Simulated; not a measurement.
# A two-dimensional sheet of Ge of the honeycomb type: a line through an energy map, part 2 of 2

Aim: follow the energy of a two-dimensional sheet of Ge of the honeycomb type (2 atoms in the cell) along one coordinate, lattice constant a of the sheet (both vectors scaled alike), with the other held at buckling: height of Ge1 above Ge2 = 0.143 Å.

DFT LDA, scalar-relativistic, plane waves, PAW. The steps go on from the part before.

## (7) The run at (3.895 Å, 0.143 Å)

Input file input.yaml:

```yaml
crystal:
  lattice:
    - [3.895, 0.0, 0.0]
    - [-1.9475, 3.3731689477, 0.0]
    - [0.0, 0.0, 28.0]
  atoms:
    - { symbol: Ge, position: [0.3333333333, 0.6666666667, 0.5025535714] }
    - { symbol: Ge, position: [0.6666666667, 0.3333333333, 0.4974464286] }
  periodic: [true, true, false]
basis:
  ecutwfc: 420
kpoints:
  mp_grid: { grid: [12, 12, 1] }
hamiltonian:
  xc: lda
scf:
  occupations: { method: gaussian, width: 0.1 }
output:
  forces: true
  stress: true
  eigenvalues: true
```

Run with:

```console
$ dft run input.yaml --threads 1 --pin off --max-ram 3072MiB --backend cpu --events-out ev --progress --plain --runs-dir out
```

Standard output (excerpt; [...] marks lines left out):

```text
[...]
SCF converged after 6 iterations
Free energy (F): -8429.962434 eV
[...]
E sigma→0 (E₀):  -8429.961720 eV
Entropy (-TS):   -0.001429 eV (-0.714 meV/atom)
Fermi energy:    -4.609889 eV
[...]
--- Forces (eV/Å), atoms counted from 1 ---
  atom   1  Ge    -0.00000000    -0.00000000     0.34757305
  atom   2  Ge     0.00000000     0.00000000    -0.34757305
[...]
--- 2D stress c σ (N/m, compression-positive) ---
        3.024181       0.000000       0.000000
       -0.000000       3.024181       0.000000
        0.000000       0.000000       0.000000
  P = ½ c Tr σ = 3.0242 N/m
--- Band table (eV; the first three rows and the last of 19) ---
  k-point 0: bands = ["-29.9653", "-29.9343", "-29.9343", "-29.8639", "-29.8639", "-29.6930", "-29.6930", "-29.6267", "-29.6267", "-29.5920", "-17.3691", "-7.9910", "-6.0938", "-6.0938", "-4.7132", "-1.5890", "-1.1253", "-1.1253"]
[...]
  ° read free of the cell's end (the report's vacuum.weakly_bound_levels)
```

Wall time 5.4 s (1 thread of Arm Neoverse V2, shared host); peak memory 0.46 GiB.

From the log: work function 4.61 eV.

## (8) Grid point (3.958 Å, 0.143 Å)

input.yaml: that of step 7 with these lines changed.

```diff
@@ -2,4 +2,4 @@
   lattice:
-    - [3.895, 0.0, 0.0]
-    - [-1.9475, 3.3731689477, 0.0]
+    - [3.958, 0.0, 0.0]
+    - [-1.979, 3.4277285482, 0.0]
     - [0.0, 0.0, 28.0]
```

Run with:

```console
$ dft run input.yaml --threads 1 --pin off --max-ram 3072MiB --backend cpu --events-out ev --progress --plain --runs-dir out
```

Standard output (excerpt; [...] marks lines left out):

```text
Warning: RAYON_NUM_THREADS=1 ignored (pool sized by the plan → 1); use --threads N
[...]
Pseudopotentials: kind: paw
Pseudopotential: Ge, paw, valence charge 14, recommended cutoff 420 eV (normal), Ge.paw
Functional definition: SPW92
[...]
Crystal: 2 atoms, lattice volume = 379.875 Å³
Basis set: ecut = 420 eV, 7497 PW (Γ)
Bands: 18, of which v1, the nominal top of the filled ones, is band 14 counted from 1 (13 counted from 0)
Symmetry: 12 space group operations
Space group: P-3m1 (ITA 164), of the structure as read, at distance tolerance 7.2e-5 Å
k-points: 19 of 144
[...]
SCF iter   1: F=—  HF=-8430.013476 eV  |F-HF|=—  |Δ(HF+E_count)|=         —  Δρ=1.50e-3  dr2=5.10e-3  ethr=1.77e-3  ⟨swp⟩=8.5  Hψ=2082  notcnv=0
[...]
SCF iter   6: F=-8430.016837 eV  HF=-8430.016837 eV  |F-HF|=3.00e-9  |Δ(HF+E_count)|=   1.37e-7  Δρ=8.98e-7  dr2=3.36e-9  ethr=3.57e-10  ⟨swp⟩=12.1  Hψ=2008  notcnv=0
[...]
SCF converged after 6 iterations
Free energy (F): -8430.016837 eV
[...]
E sigma→0 (E₀):  -8430.016213 eV
Entropy (-TS):   -0.001248 eV (-0.624 meV/atom)
Fermi energy:    -4.639968 eV
[...]
--- Forces (eV/Å), atoms counted from 1 ---
  atom   1  Ge     0.00000000    -0.00000000     0.32254372
  atom   2  Ge     0.00000000     0.00000000    -0.32254372
[...]
--- 2D stress c σ (N/m, compression-positive) ---
        1.100028       0.000000       0.000000
        0.000000       1.100028       0.000000
        0.000000       0.000000       0.000000
  P = ½ c Tr σ = 1.1000 N/m
--- Band table (eV; the first three rows and the last of 19) ---
  k-point 0: bands = ["-29.9851", "-29.9609", "-29.9609", "-29.8954", "-29.8954", "-29.7433", "-29.7433", "-29.6864", "-29.6864", "-29.6538", "-17.1776", "-7.8776", "-6.1849", "-6.1849", "-5.2074", "-1.5713", "-1.2895", "-1.2895"]
[...]
  ° read free of the cell's end (the report's vacuum.weakly_bound_levels)
```

Run time: 5.8 s. Hardware: 1 thread of Arm Neoverse V2, shared host; peak memory 0.46 GiB.

From the log: work function 4.64 eV.

## (9) Grid point (4.022 Å, 0.143 Å)

input.yaml: that of step 8 with these lines changed.

```diff
@@ -2,4 +2,4 @@
   lattice:
-    - [3.958, 0.0, 0.0]
-    - [-1.979, 3.4277285482, 0.0]
+    - [4.022, 0.0, 0.0]
+    - [-2.011, 3.483154174, 0.0]
     - [0.0, 0.0, 28.0]
```

Run with:

```console
$ dft run input.yaml --threads 1 --pin off --max-ram 3072MiB --backend cpu --events-out ev --progress --plain --runs-dir out
```

Standard output (excerpt; [...] marks lines left out):

```text
[...]
SCF converged after 6 iterations
Free energy (F): -8430.024468 eV
[...]
E sigma→0 (E₀):  -8430.023641 eV
Entropy (-TS):   -0.001654 eV (-0.827 meV/atom)
Fermi energy:    -4.681523 eV
[...]
--- Forces (eV/Å), atoms counted from 1 ---
  atom   1  Ge     0.00000000    -0.00000000     0.30682944
  atom   2  Ge    -0.00000000     0.00000000    -0.30682944
[...]
--- 2D stress c σ (N/m, compression-positive) ---
       -0.442126      -0.000000      -0.000000
       -0.000000      -0.442126       0.000000
        0.000000       0.000000       0.000000
  P = ½ c Tr σ = -0.4421 N/m
--- Band table (eV; the first three rows and the last of 19) ---
  k-point 0: bands = ["-30.0001", "-29.9821", "-29.9821", "-29.9210", "-29.9210", "-29.7863", "-29.7863", "-29.7371", "-29.7371", "-29.7065", "-16.9832", "-7.7665", "-6.2569", "-6.2569", "-5.6688", "-1.5531", "-1.4387", "-1.4387"]
[...]
  ° read free of the cell's end (the report's vacuum.weakly_bound_levels)
```

Wall time 5.5 s (1 thread of Arm Neoverse V2, shared host); peak memory 0.47 GiB.

From the log: work function 4.68 eV.

## (10) Grid point (4.085 Å, 0.143 Å)

input.yaml: that of step 9 with these lines changed.

```diff
@@ -2,4 +2,4 @@
   lattice:
-    - [4.022, 0.0, 0.0]
-    - [-2.011, 3.483154174, 0.0]
+    - [4.085, 0.0, 0.0]
+    - [-2.0425, 3.5377137745, 0.0]
     - [0.0, 0.0, 28.0]
```

Run with:

```console
$ dft run input.yaml --threads 1 --pin off --max-ram 3072MiB --backend cpu --events-out ev --progress --plain --runs-dir out
```

Standard output (excerpt; [...] marks lines left out):

```text
Warning: RAYON_NUM_THREADS=1 ignored (pool sized by the plan → 1); use --threads N
[...]
Pseudopotentials: kind: paw
Pseudopotential: Ge, paw, valence charge 14, recommended cutoff 420 eV (normal), Ge.paw
Functional definition: SPW92
[...]
Crystal: 2 atoms, lattice volume = 404.644 Å³
Basis set: ecut = 420 eV, 7857 PW (Γ)
Bands: 18, of which v1, the nominal top of the filled ones, is band 14 counted from 1 (13 counted from 0)
Symmetry: 12 space group operations
Space group: P-3m1 (ITA 164), of the structure as read, at distance tolerance 7.4e-5 Å
k-points: 19 of 144
[...]
SCF iter   1: F=—  HF=-8429.993844 eV  |F-HF|=—  |Δ(HF+E_count)|=         —  Δρ=1.49e-3  dr2=7.71e-3  ethr=1.77e-3  ⟨swp⟩=8.5  Hψ=2053  notcnv=0
[...]
SCF iter   6: F=-8429.996176 eV  HF=-8429.996176 eV  |F-HF|=1.38e-9  |Δ(HF+E_count)|=   1.01e-8  Δρ=7.26e-7  dr2=2.65e-9  ethr=3.57e-10  ⟨swp⟩=11.3  Hψ=1839  notcnv=0
[...]
SCF converged after 6 iterations
Free energy (F): -8429.996176 eV
[...]
E sigma→0 (E₀):  -8429.995420 eV
Entropy (-TS):   -0.001512 eV (-0.756 meV/atom)
Fermi energy:    -4.949231 eV
[...]
--- Forces (eV/Å), atoms counted from 1 ---
  atom   1  Ge     0.00000000    -0.00000000     0.29786728
  atom   2  Ge     0.00000000     0.00000000    -0.29786728
[...]
--- 2D stress c σ (N/m, compression-positive) ---
       -1.620877       0.000000       0.000000
       -0.000000      -1.620877       0.000000
        0.000000       0.000000       0.000000
  P = ½ c Tr σ = -1.6209 N/m
--- Band table (eV; the first three rows and the last of 19) ---
  k-point 0: bands = ["-30.0075", "-29.9946", "-29.9946", "-29.9376", "-29.9376", "-29.8181", "-29.8181", "-29.7755", "-29.7755", "-29.7467", "-16.7909", "-7.6634", "-6.3080", "-6.3080", "-6.0807", "-1.5683", "-1.5683", "-1.5350"]
[...]
  ° read free of the cell's end (the report's vacuum.weakly_bound_levels)
```

Run time: 5.7 s. Hardware: 1 thread of Arm Neoverse V2, shared host; peak memory 0.48 GiB.

From the log: work function 4.95 eV.

## (11) The run at (4.149 Å, 0.143 Å)

input.yaml: that of step 10 with these lines changed.

```diff
@@ -2,4 +2,4 @@
   lattice:
-    - [4.085, 0.0, 0.0]
-    - [-2.0425, 3.5377137745, 0.0]
+    - [4.149, 0.0, 0.0]
+    - [-2.0745, 3.5931394003, 0.0]
     - [0.0, 0.0, 28.0]
```

Run with:

```console
$ dft run input.yaml --threads 1 --pin off --max-ram 3072MiB --backend cpu --events-out ev --progress --plain --runs-dir out
```

Standard output (excerpt; [...] marks lines left out):

```text
[...]
SCF converged after 6 iterations
Free energy (F): -8429.938286 eV
[...]
E sigma→0 (E₀):  -8429.935367 eV
Entropy (-TS):   -0.005837 eV (-2.919 meV/atom)
Fermi energy:    -5.080786 eV
[...]
--- Forces (eV/Å), atoms counted from 1 ---
  atom   1  Ge     0.00000000     0.00000000     0.26738451
  atom   2  Ge    -0.00000000    -0.00000000    -0.26738451
[...]
--- 2D stress c σ (N/m, compression-positive) ---
       -2.300042       0.000000       0.000000
        0.000000      -2.300042       0.000000
        0.000000       0.000000       0.000000
  P = ½ c Tr σ = -2.3000 N/m
--- Band table (eV; the first three rows and the last of 19) ---
  k-point 0: bands = ["-29.9616", "-29.9476", "-29.9476", "-29.8987", "-29.8987", "-29.7889", "-29.7889", "-29.7560", "-29.7560", "-29.7305", "-16.5561", "-7.5496", "-6.4131", "-6.3001", "-6.3001", "-1.6456", "-1.6456", "-1.5083"]
[...]
  ° read free of the cell's end (the report's vacuum.weakly_bound_levels)
```

It took 6.8 s on 1 thread of Arm Neoverse V2, shared host; peak memory 0.49 GiB.

This gives work function 5.08 eV.

## (12) What came out

The summary covers parts 1 to 2.

| lattice constant a of the sheet (both vectors scaled alike) (Å) | step | energy (meV/atom) | slope (meV/atom per Å) | work function of the top face (eV) |
| --- | --- | --- | --- | --- |
| 3.704 | 3 | 295 | −2306 | 4.47 |
| 3.768 | 5 | 169 | −1636 | 4.51 |
| 3.831 | 6 | 85 | −1072 | 4.55 |
| 3.895 | 7 | 31 | −637 | 4.61 |
| 3.958 | 8 | 3.8 | −235 | 4.64 |
| 4.022 | 9 | 0 | 96 | 4.68 |
| 4.085 | 10 | 14 | 358 | 4.95 |
| 4.149 | 11 | 43 | 516 | 5.08 |

Energies count from the lowest point of the line. Slopes come from the forces (and the stress, where the cell changes), not from differences of energies.

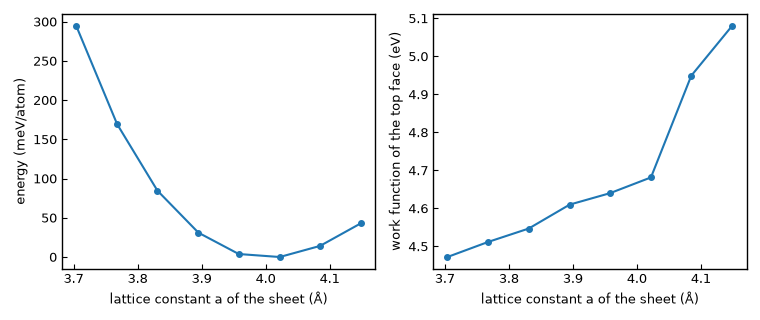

Energy and work function of the top face along the line.

```
                                              run       outcome
step 4, run with n_extra_bands 8 (against step 3)  0.0 meV/atom
```

The lowest point of the line is at 4.022 Å. Energies and slopes round the minimum, fitted together, put the minimum at 4.0009 Å, with a curvature of about 4800 meV/atom per Å². The highest point computed, at 3.704 Å, lies 295 meV/atom above the lowest. This is one cut through a surface in two coordinates; the map's lowest point lies off it.
